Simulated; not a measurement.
**Li2TeH2O (built on the sites of a database entry of LiHO): a soft mode frozen in**

Wanted: the energy along a soft mode of Li2TeH2O (built on the sites of a database entry of LiHO) and the structure at the end.

Calculated with an electronic-structure code; DFT PBEsol, scalar-relativistic, plane waves, PAW.

The structure was built from a prototype and need not be the compound's stable phase.

## Step 1: The structure

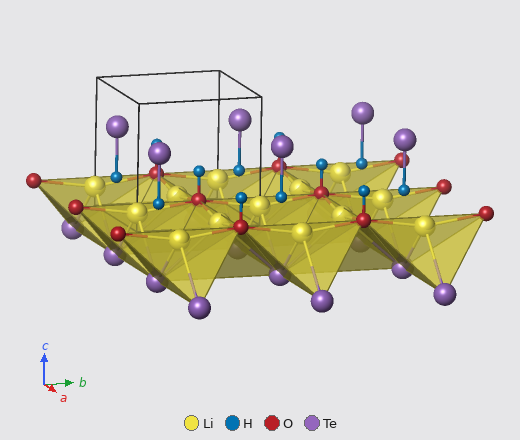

Start, viewed slightly off an axis; lithium yellow, hydrogen blue, oxygen red, tellurium purple. 2×2×1 cells are drawn. Some periodic images of atoms are drawn too.

## Step 2: Response at finite wavevector

The cell comes from relaxations at this level that are not shown. Stability and thermal properties need the whole zone. Linear response on a 4×4×4 q mesh gives force constants as far as a supercell of that size would.

File input.yaml:

```yaml
crystal:
  lattice:
    - [4.244766006, 0.0, 0.0]
    - [0.0, 4.244766006, 0.0]
    - [0.0, 0.0, 4.2805578995]
  atoms:
    - { symbol: Li, position: [0.0, 0.0, 0.1464530351] }
    - { symbol: Li, position: [0.5, 0.5, 0.1464530351] }
    - { symbol: H, position: [0.0, 0.5, 0.4478791557] }
    - { symbol: H, position: [0.5, 0.0, 0.323172483] }
    - { symbol: O, position: [0.0, 0.5, 0.2185863985] }
    - { symbol: Te, position: [0.5, 0.0, 0.7174558926] }
kpoints:
  mp_grid: { grid: [8, 8, 8] }
hamiltonian:
  xc: pbesol
scf:
  occupations: { method: gaussian, width: 0.01 }
output:
  eigenvalues: true
phonons:
  method: dfpt
  qmesh: [4, 4, 4]
  temperatures: { t_max: 1000, t_step: 50 }
  qpath:
    path:
      - [[0.0, 0.0, 0.0], [0.0, 0.5, 0.0], [0.5, 0.5, 0.0], [0.0, 0.0, 0.0], [0.0, 0.0, 0.5], [0.0, 0.5, 0.5], [0.5, 0.5, 0.5], [0.0, 0.0, 0.5]]
      - [[0.0, 0.5, 0.0], [0.0, 0.5, 0.5]]
      - [[0.5, 0.5, 0.0], [0.5, 0.5, 0.5]]
    npoints: 10
```

The run is started by

```bash
$ dft run input.yaml --threads 8 --pin off --max-ram 14336MiB --backend cpu --events-out ev --progress --plain --runs-dir out
```

Numbers of over 12 decimals in the logs are rounded to 6 here.

Output:

```text
Warning: phonons: the dynamical matrix that this run interpolates holds no multipole term above the dipole-dipole one, and a site of this crystal is no centre of inversion, so its interpolated transverse optical and acoustic branches and sound speeds can stay off near Gamma, and the density of states and the thermodynamics with them. What a run solves at a wave vector of phonons.qpoints, Gamma apart, where the deck admits one, is free of this, and under fd what a larger phonons.supercell samples
Engine: dft, x86_64-unknown-linux-gnu
Pseudopotentials: kind: paw
Pseudopotential: Li, paw, valence charge 3, recommended cutoff 420 eV (normal), Li.paw
Pseudopotential: H, paw, valence charge 1, recommended cutoff 420 eV (normal), H.paw
Pseudopotential: O, paw, valence charge 6, recommended cutoff 420 eV (normal), O.paw
Pseudopotential: Te, paw, valence charge 16, recommended cutoff 420 eV (normal), Te.paw
Functional definition: PBEsol
  exchange = pbesol_x
  correlation = pbesol_c
Crystal: 6 atoms, lattice volume = 77.127 Å³
Basis set: ecut = 420 eV, 1511 PW (Γ), exchange–correlation on 60×60×60 points (8 copies of the dense FFT grid, shifted against one another)
Bands: 21, of which v1, the nominal top of the filled ones, is band 15 counted from 1 (14 counted from 0)
Symmetry: 8 space group operations
k-points: 75 of 512 (time reversal used)
Non-local potential: Li, projectors of the file, l = 0: 3, l = 1: 2, l = 2: 1
Non-local potential: H, projectors of the file, l = 0: 2, l = 1: 1
Non-local potential: O, projectors of the file, l = 0: 2, l = 1: 2, l = 2: 1
Non-local potential: Te, projectors of the file, l = 0: 2, l = 1: 2, l = 2: 2, l = 3: 2
PAW form: soft (Blöchl's): semilocal exchange-correlation on the pseudo side does not see the compensation charge
PAW frozen core: O, regenerated for the run's functional, and the local potential with it (the file was generated under x = pbe(κ = 0.804, μ = 0.219515), c = pbe(β = 0.066725))
PAW frozen core: Te, regenerated for the run's functional, and the local potential with it (the file was generated under x = pbe(κ = 0.804, μ = 0.219515), c = pbe(β = 0.066725))
PAW one-centre angular grid: Li, 110 points (default); XC on 64 Gauss nodes
PAW one-centre angular grid: H, 110 points (default); XC on 64 Gauss nodes
PAW one-centre angular grid: O, 110 points (default); XC on 64 Gauss nodes
PAW one-centre angular grid: Te, 590 points (default); XC on 64 Gauss nodes
Initial density: superposition of atomic densities (neutral atoms: chi_scale 0, normalization atom), corrected by the library's trained network
Initial wavefunctions: pseudopotential atomic-orbital guess
Functional: x = pbesol(κ = 0.804, μ = 0.123457), c = pbesol(β = 0.046)
SCF iter   1: F=—  HF=-7902.180484 eV  |F-HF|=—  |Δ(HF+E_count)|=         —  Δρ=7.31e-3  dr2=4.01e-2  ethr=1.77e-3  ⟨swp⟩=7.0  Hψ=8764  notcnv=0
preconditioner: auto → Resta (q_TF=auto, 2.331 Å⁻¹)  ε∞=3.4  [insulator: Δε(μ)=0.292 eV  Ē_g=10.190 eV  σ=0.010 eV  W_gap=1.00  n_scr=18 (ndim 8)  ℏωp=15.8 eV  f_vac=0.010  D(μ)=0.00/eV (n_scr^D=0)  ε∞_Penn≈3.4]
SCF iter   2: F=—  HF=-7902.168207 eV  |F-HF|=—  |Δ(HF+E_count)|=   1.23e-2  Δρ=2.82e-3  dr2=7.66e-3  ethr=1.34e-4  ⟨swp⟩=2.3  Hψ=2735  notcnv=0  defer=111
SCF iter   3: F=—  HF=-7902.166177 eV  |F-HF|=—  |Δ(HF+E_count)|=   2.03e-3  Δρ=1.70e-3  dr2=1.88e-3  ethr=2.55e-5  ⟨swp⟩=2.9  Hψ=2452  notcnv=0  defer=116
SCF iter   4: F=—  HF=-7902.165813 eV  |F-HF|=—  |Δ(HF+E_count)|=   3.64e-4  Δρ=3.81e-4  dr2=1.34e-4  ethr=6.26e-6  ⟨swp⟩=2.0  Hψ=2387  notcnv=0  defer=116
SCF iter   5: F=—  HF=-7902.165838 eV  |F-HF|=—  |Δ(HF+E_count)|=   2.45e-5  Δρ=1.41e-4  dr2=1.47e-5  ethr=4.47e-7  ⟨swp⟩=2.0  Hψ=2508  notcnv=0  defer=116
SCF iter   6: F=—  HF=-7902.165832 eV  |F-HF|=—  |Δ(HF+E_count)|=   5.67e-6  Δρ=4.42e-5  dr2=1.01e-6  ethr=4.91e-8  ⟨swp⟩=2.0  Hψ=2434  notcnv=0  defer=116
SCF iter   7: F=—  HF=-7902.165834 eV  |F-HF|=—  |Δ(HF+E_count)|=   1.98e-6  Δρ=8.64e-6  dr2=6.34e-8  ethr=3.35e-9  ⟨swp⟩=2.0  Hψ=2436  notcnv=0  defer=116
SCF iter   8: F=—  HF=-7902.165834 eV  |F-HF|=—  |Δ(HF+E_count)|=   5.54e-9  Δρ=2.50e-6  dr2=4.50e-9  ethr=2.11e-10  ⟨swp⟩=2.0  Hψ=2434  notcnv=0  defer=116
SCF iter   9: F=—  HF=-7902.165834 eV  |F-HF|=—  |Δ(HF+E_count)|=  8.28e-10  Δρ=1.00e-6  dr2=6.75e-10  ethr=1.50e-11  ⟨swp⟩=2.0  Hψ=2422  notcnv=0  defer=116
SCF iter  10: F=—  HF=-7902.165834 eV  |F-HF|=—  |Δ(HF+E_count)|=  2.23e-10  Δρ=1.53e-7  dr2=2.00e-11  ethr=2.25e-12  ⟨swp⟩=2.0  Hψ=2434  notcnv=0  defer=116
[...]
SCF 1 converged in 11 iterations: F = -7902.165834 eV  dr2 = 1.15e-12
  greatest PAW one-centre occupation: 1.000 electrons in one spin orbital (limit 2), on the Li atom at site 1 (counted from 0), in its partial waves of l = 0
Initial density: read from a saved state, or passed on in memory by an earlier SCF of this step, an earlier step, the calling program or the single point that the run made first
[...]
eigensolver tolerance schedule: the retry pair's looser diagonalisation over-reported the residual by 119572.28 of it (diagonalisation noise at an unbounded share of the residual, at the tolerance the schedule requests for it); recorded, not acted on — ethr = c·dr2/N_el stays at c = 1.0e-1
preconditioner: auto → Resta (q_TF=auto, 2.331 Å⁻¹)  ε∞=3.4  [insulator: Δε(μ)=0.185 eV  Ē_g=10.201 eV  σ=0.010 eV  W_gap=1.00  n_scr=18 (ndim 8)  ℏωp=15.8 eV  f_vac=0.007  D(μ)=0.00/eV (n_scr^D=0)  ε∞_Penn≈3.4]
[...]
SCF iter   5: F=—  HF=-7902.165834 eV  |F-HF|=—  |Δ(HF+E_count)|=  1.46e-11  Δρ=1.61e-7  dr2=1.90e-11  ethr=1.00e-12  ⟨swp⟩=1.0  Hψ=1575  notcnv=0
SCF iter   6: F=-7902.165834 eV  HF=-7902.165834 eV  |F-HF|=9.09e-13  |Δ(HF+E_count)|=  4.55e-12  Δρ=7.47e-8  dr2=3.92e-12  ethr=1.00e-12  ⟨swp⟩=2.4  Hψ=3058  notcnv=0
SCF 2 converged in 6 iterations: F = -7902.165834 eV  dr2 = 3.92e-12
k-points: 170 of 512 (irreducible under 2 space group operations, time reversal used)
iter 1 solved again at ethr=1.62e-7 eV; its pass at ethr=3.10e-3 eV (dr2=4.85e-5 eV) is discarded
SCF iter   1: F=—  HF=-7902.165833 eV  |F-HF|=—  |Δ(HF+E_count)|=         —  Δρ=6.42e-7  dr2=3.31e-10  ethr=1.62e-7  ⟨swp⟩=3.0  Hψ=24127  notcnv=0  defer=672
eigensolver tolerance schedule: the retry pair's looser diagonalisation over-reported the residual by 146546.23 of it (diagonalisation noise at an unbounded share of the residual, at the tolerance the schedule requests for it); recorded, not acted on — ethr = c·dr2/N_el stays at c = 1.0e-1
[...]
ω (cm⁻¹)  modes    IR ((D/Å)²/amu)
       -311.73      2             1.2757
        156.26      2             5.6686
        157.11      1             4.4117
        188.81      1             0.0000
        203.41      2             9.7607
        293.15      1            12.8638
        368.67      2             7.2546
        680.09      2            14.0828
       1819.11      1             3.1459
       3563.96      1             0.9051
  optical modes at Γ + LO–TO along q̂ = [1.0000, 0.0000, 0.0000]:
      ω (cm⁻¹)  modes    IR ((D/Å)²/amu)
       -311.73      1             0.6378
       -307.90      1             0.2870
        156.26      1             2.8343
        157.11      1             4.4117
        170.26      1             0.1944
        188.81      1             0.0000
        203.41      1             4.8803
        260.84      1             3.5408
        293.15      1            12.8638
[...]
optical modes at Γ + LO–TO along q̂ = [0.0000, 1.0000, 0.0000]:
      ω (cm⁻¹)  modes    IR ((D/Å)²/amu)
[...]
1819.11      1             3.1459
       3563.96      1             0.9051
  optical modes at Γ + LO–TO along q̂ = [0.0000, 0.0000, 1.0000]:
      ω (cm⁻¹)  modes    IR ((D/Å)²/amu)
       -311.73      2             1.2757
        156.26      2             5.6686
        183.76      1             0.9739
        188.81      1             0.0000
        203.41      2             9.7607
        368.67      2             7.2546
        386.14      1            16.1463
        680.09      2            14.0828
       1822.82      1             3.2881
       3564.49      1             0.9182
--- Phonons (arbitrary-q DFPT): 18 irreducible q on the 4×4×4 mesh ---
  q = [0.0000, 0.0000, 0.0000] (star 1, of the zone-centre solve; hermiticity 7.47e-8, symmetrization 1.96e-13): -311.73 -311.73 -0.00 0.00 0.00 156.26 156.26 157.11 188.81 203.41 203.41 293.15 368.67 368.67 680.09 680.09 1819.11 3563.96
  q = [0.0000, 0.0000, 0.2500] (star 2, 11 solved perturbations in 1880 linear systems a pass and spin channel, the states on 200 of 512 k-point pairs; hermiticity 1.02e-7, symmetrization 2.82e-14): -219.45 -219.45 52.70 52.70 63.21 155.97 155.97 178.94 201.17 201.19 201.19 406.80 409.51 409.51 678.39 678.39 1906.67 3564.78
  q = [0.0000, 0.0000, -0.5000] (star 1, 11 solved perturbations in 1175 linear systems a pass and spin channel, the states on 125 of 512 k-point pairs; hermiticity 1.01e-7, symmetrization 2.51e-12): -118.52 -118.52 93.51 115.88 115.88 151.79 151.79 169.77 198.62 198.62 212.29 420.20 477.39 477.39 676.27 676.27 1959.57 3565.12
  q = [0.0000, 0.2500, 0.0000] (star 4, 18 solved perturbations on 200 of 512 k-point pairs; hermiticity 6.79e-8, symmetrization 2.97e-14): -301.34 -298.42 44.64 47.51 68.91 154.34 159.96 166.50 198.33 212.10 253.00 302.02 366.30 411.03 681.63 717.98 1818.22 3563.86
  q = [0.0000, 0.2500, 0.2500] (star 8, 18 solved perturbations on 320 of 512 k-point pairs; hermiticity 1.54e-7, symmetrization 3.38e-14): -209.69 -178.61 45.66 74.44 90.09 153.39 161.06 180.51 196.59 207.91 252.12 323.08 406.07 407.54 682.78 720.15 1902.37 3564.49
  q = [0.0000, 0.2500, -0.5000] (star 4, 18 solved perturbations on 200 of 512 k-point pairs; hermiticity 8.95e-8, symmetrization 7.34e-14): -115.20 -29.13 70.48 108.24 127.14 154.49 173.73 195.20 195.62 208.18 252.74 340.17 461.02 474.06 683.58 722.18 1955.46 3565.04
  q = [0.0000, -0.5000, 0.0000] (star 2, 18 solved perturbations on 125 of 512 k-point pairs; hermiticity 6.34e-8, symmetrization 3.49e-14): -296.42 -290.78 62.42 76.04 99.45 147.73 165.15 169.90 193.13 213.66 251.74 313.49 364.01 418.37 683.66 722.00 1817.61 3563.79
  q = [0.0000, -0.5000, 0.2500] (star 4, 18 solved perturbations on 200 of 512 k-point pairs; hermiticity 1.42e-7, symmetrization 3.39e-14): -199.65 -169.70 54.95 88.91 103.06 143.23 176.11 184.74 192.17 219.72 264.73 326.83 382.44 402.26 687.80 739.22 1899.50 3564.41
  q = [0.0000, -0.5000, -0.5000] (star 2, 18 solved perturbations on 125 of 512 k-point pairs; hermiticity 6.90e-8, symmetrization 3.47e-14): -112.29 29.43 41.20 116.96 138.56 157.69 191.44 191.67 203.50 220.06 281.44 361.81 404.59 470.19 691.83 751.55 1951.89 3565.11
  q = [0.2500, 0.2500, 0.0000] (star 4, 11 solved perturbations in 2960 linear systems a pass and spin channel, the states on 320 of 512 k-point pairs; hermiticity 8.70e-8, symmetrization 5.59e-13): -307.33 -284.67 53.16 56.00 88.85 107.45 165.51 187.06 187.76 231.71 276.47 305.92 346.72 436.19 683.90 701.42 1817.93 3563.72
  q = [0.2500, 0.2500, 0.2500] (star 8, 11 solved perturbations in 4736 linear systems a pass and spin channel, the states on 512 of 512 k-point pairs; hermiticity 1.82e-7, symmetrization 2.86e-13): -190.31 -154.35 57.54 65.15 98.37 121.05 175.41 184.97 189.34 229.95 272.94 311.03 375.36 418.77 682.83 711.31 1900.92 3564.29
  q = [0.2500, 0.2500, -0.5000] (star 4, 11 solved perturbations in 2960 linear systems a pass and spin channel, the states on 320 of 512 k-point pairs; hermiticity 7.38e-8, symmetrization 3.09e-14): -50.36 22.99 61.69 77.68 145.98 178.33 178.48 199.59 212.97 217.36 273.44 314.29 436.93 463.95 681.19 718.92 1953.26 3564.86
  q = [0.2500, -0.5000, 0.0000] (star 4, 18 solved perturbations on 200 of 512 k-point pairs; hermiticity 9.69e-8, symmetrization 3.78e-14): -305.74 -293.97 63.59 77.24 78.68 95.07 173.49 178.11 209.56 231.60 283.44 322.14 338.12 450.24 686.25 699.48 1817.31 3563.61
  q = [0.2500, -0.5000, 0.2500] (star 8, 18 solved perturbations on 320 of 512 k-point pairs; hermiticity 2.06e-7, symmetrization 7.18e-15): -170.92 -169.34 65.61 70.58 97.07 119.19 176.58 181.54 210.74 230.79 285.89 326.79 352.90 415.93 688.10 706.93 1899.54 3564.16
  q = [0.2500, -0.5000, -0.5000] (star 4, 18 solved perturbations on 200 of 512 k-point pairs; hermiticity 5.76e-8, symmetrization 3.53e-14): -31.62 31.18 54.51 65.65 164.98 165.30 193.07 212.79 224.84 229.13 289.34 359.57 386.47 442.94 689.04 711.88 1951.62 3564.74
  q = [-0.5000, -0.5000, 0.0000] (star 1, 11 solved perturbations in 1175 linear systems a pass and spin channel, the states on 125 of 512 k-point pairs; hermiticity 7.98e-8, symmetrization 5.82e-13): -314.05 -314.05 -19.54 64.41 82.10 82.10 181.28 181.28 237.74 254.01 254.01 324.14 363.49 473.33 687.49 687.49 1816.93 3563.48
  q = [-0.5000, -0.5000, 0.2500] (star 2, 11 solved perturbations in 1880 linear systems a pass and spin channel, the states on 200 of 512 k-point pairs; hermiticity 1.52e-7, symmetrization 2.02e-13): -169.53 -169.53 -16.50 78.51 108.61 108.61 174.60 174.60 235.81 269.07 269.07 323.15 346.37 422.26 687.01 687.01 1899.71 3563.96
  q = [-0.5000, -0.5000, -0.5000] (star 1, 11 solved perturbations in 1175 linear systems a pass and spin channel, the states on 125 of 512 k-point pairs; hermiticity 5.53e-8, symmetrization 1.62e-12): -12.33 29.95 29.95 89.28 156.73 156.73 211.92 211.92 233.58 322.17 330.72 344.58 344.58 391.42 685.72 685.72 1951.61 3564.44
  sum rule: each row above includes the acoustic sum rule's correction from the zone centre's row sums; it moved no ω² by more than (3.28 cm⁻¹)²
  mesh force constants: q→R imaginary residual 0.00e0; ASR residual 2.745e-4 → 0.000e0 eV/Å²; symmetrization residual 2.842e-14 eV/Å²
  interpolated dispersion: 94 rows × 18 modes
  density of states and harmonic sums: on the 16×16×16 q-mesh, interpolated from the force constants of a 4×4×4 supercell (with the dipole–dipole term)
  largest difference from the sums on the solved wave vectors: F 1.86e-2 eV, S 2.38e-5 and C_V 5.13e-6 eV/K
  zero-point energy: 0.584061 eV/cell   skipped modes (ω ≤ 0): 750, of them read as no rigid motion or as one in doubt: 747 (1.861e0 modes/cell left out, lowest -314.05 cm⁻¹)   left out of the sums: 1.03e-1 of the cell's modes: C_V's classical limit lies that fraction below 3 k_B per atom; for a crystal, a wire or a layer, F and S can be off by more, and a phonons.interpolated_qmesh denser along its periods is the remedy for the sampling
[key lines of the parts left out:]
SCF converged after 11 iterations
Free energy (F): -7902.165834 eV
Fermi energy:    4.713731 eV
```

It took 5.8 min on 8 threads of AMD EPYC 9R45, shared host; peak memory 2.1 GiB.

This step gave:

```
gap on the k-mesh                                       : 0.1849 eV
volume per atom                                         : 12.85 Å³
sum-rule residual before enforcement                    : 2.74e-4 eV/Å²
lowest frequency on the path                            : -314.1 cm⁻¹
point group                                             : 4mm
highest frequency on the path or at a solved wavevector : 3565 cm⁻¹
highest optical mode at the zone centre (no LO-TO term) : 3564 cm⁻¹
lowest optical zone-centre mode                         : -311.7 cm⁻¹
lowest mode on the q mesh (acoustic modes at Γ apart)   : -314.1 cm⁻¹
```

Frequencies (cm⁻¹) solved at each irreducible wavevector; negative means imaginary. Frequencies by wavevector, by row:

```csv
q in reciprocal lattice units,star,mode 1,mode 2,mode 3,mode 4,mode 16,mode 17,mode 18
0 0 0,1,-311.7,-311.7,0,0,680.1,1819,3564
0 0 0.25,2,-219.4,-219.4,52.7,52.7,678.4,1907,3565
0 0 -0.5,1,-118.5,-118.5,93.5,115.9,676.3,1960,3565
0 0.25 0,4,-301.3,-298.4,44.6,47.5,718,1818,3564
0 0.25 0.25,8,-209.7,-178.6,45.7,74.4,720.1,1902,3564
0 0.25 -0.5,4,-115.2,-29.1,70.5,108.2,722.2,1956,3565
0 -0.5 0,2,-296.4,-290.8,62.4,76,722,1818,3564
0 -0.5 0.25,4,-199.7,-169.7,55,88.9,739.2,1900,3564
0 -0.5 -0.5,2,-112.3,29.4,41.2,117,751.5,1952,3565
0.25 0.25 0,4,-307.3,-284.7,53.2,56,701.4,1818,3564
0.25 0.25 0.25,8,-190.3,-154.3,57.5,65.2,711.3,1901,3564
0.25 0.25 -0.5,4,-50.4,23,61.7,77.7,718.9,1953,3565
0.25 -0.5 0,4,-305.7,-294,63.6,77.2,699.5,1817,3564
0.25 -0.5 0.25,8,-170.9,-169.3,65.6,70.6,706.9,1900,3564
0.25 -0.5 -0.5,4,-31.6,31.2,54.5,65.7,711.9,1952,3565
-0.5 -0.5 0,1,-314.1,-314.1,-19.5,64.4,687.5,1817,3564
-0.5 -0.5 0.25,2,-169.5,-169.5,-16.5,78.5,687,1900,3564
-0.5 -0.5 -0.5,1,-12.3,29.9,29.9,89.3,685.7,1952,3564
```

Interpolated from a 4×4×4 q mesh, with the LO-TO term (at Γ the limit along the path; where Γ stands inside the path, tables give the limit on arrival). The phonon branches at the labelled points (cm⁻¹):

```csv
point,branch 1,branch 2,branch 3,branch 4,branch 15,branch 16,branch 17,branch 18
Γ,-312,-308,0,0,680,713,1819,3564
X,-296,-291,62,76,684,722,1818,3564
M,-314,-314,-20,64,688,688,1817,3564
Γ,-312,-308,0,0,680,713,1819,3564
Z,-118,-118,94,116,676,676,1960,3565
R,-112,29,41,117,692,752,1952,3565
A,-12,30,30,89,686,686,1952,3564
Z,-118,-118,94,116,676,676,1960,3565
jump to X,-296,-291,62,76,684,722,1818,3564
R,-112,29,41,117,692,752,1952,3565
jump to M,-314,-314,-20,64,688,688,1817,3564
A,-12,30,30,89,686,686,1952,3564
```

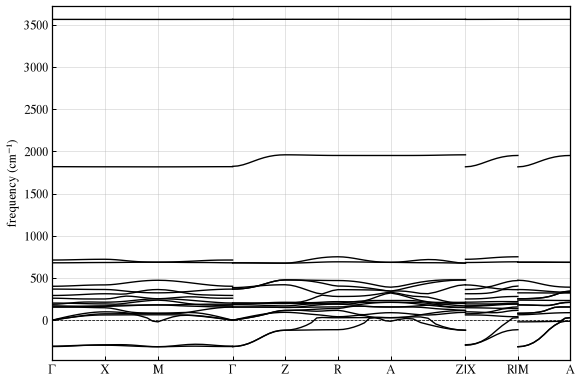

Phonon branches along the path.

Symmetry leaves 18 wavevectors to solve. The lowest mode among them, the acoustic zeros apart, lies at q = (-0.5, -0.5, 0) and is imaginary, 314.1i cm⁻¹, so the energy falls along it.

## Step 3: The mode frozen in, largest atomic shift 0 Å

The mode followed lies at Γ with frequency 311.7i cm⁻¹ and is 2-fold degenerate, one of the unstable modes though not the softest. At small amplitude the distorted cell has space group no. 6 by a symmetry search on the positions. The undistorted cell that holds it gives the zero of energy on the same k mesh.

input.yaml, the sections that differ from step 2:

```yaml
output:
  forces: true
  stress: true
  eigenvalues: true
# crystal, kpoints, hamiltonian, scf: as in step 2
# phonons: removed
```

Output:

```text
[...]
Crystal: 6 atoms, lattice volume = 77.127 Å³
Basis set: ecut = 420 eV, 1511 PW (Γ), exchange–correlation on 60×60×60 points (8 copies of the dense FFT grid, shifted against one another)
Bands: 21, of which v1, the nominal top of the filled ones, is band 15 counted from 1 (14 counted from 0)
Symmetry: 8 space group operations
[...]
k-points: 75 of 512 (time reversal used)
[...]
k-point 0: bands = [... 11 lower, 1.4317, 1.4317, 4.3706, 4.3706, 4.9853, 8.1826, 9.7515, 12.9729, ... 1 higher]
  k-point 1: bands = [... 11 lower, 1.4761, 1.4761, 4.3648, 4.3648, 5.7616, 8.4057, 9.7103, 12.0673, ... 1 higher]
  k-point 2: bands = [... 11 lower, 1.5890, 1.5890, 4.3461, 4.3461, 7.2927, 9.0834, 9.6147, 10.9163, ... 1 higher]
  k-point 74: bands = [... 11 lower, 1.7624, 1.7624, 2.4674, 2.4674, 9.7518, 9.7518, 9.9191, 11.6421, ... 1 higher]
[key lines of the parts left out:]
SCF converged after 7 iterations
Free energy (F): -7902.165834 eV
Fermi energy:    4.713702 eV
P = ⅓ Tr σ = 0.0013 GPa (0.013 kbar)
```

Elapsed: 0.65 s, on 8 threads; peak memory 0.6 GiB.

This step gave:

```
pressure                         : 0.001267 GPa
gap on the k-mesh                : 0.1850 eV
energy from the undistorted cell : 0 meV/atom
```

The run ends at a pressure of 0.00 GPa, with forces up to 5.5e-4 eV/Å.

(Part 1 of 3 ends here.)

[Logs are printed without paths, hosts, clocks, repeated set-up lines and the standing remarks that a program may print on its own settings, such as how far it seeks lower states.]

[Hosts, paths, dates, database ids (printed as entryN), source tags and the programs' standing remarks are cut or masked in the printed files.]
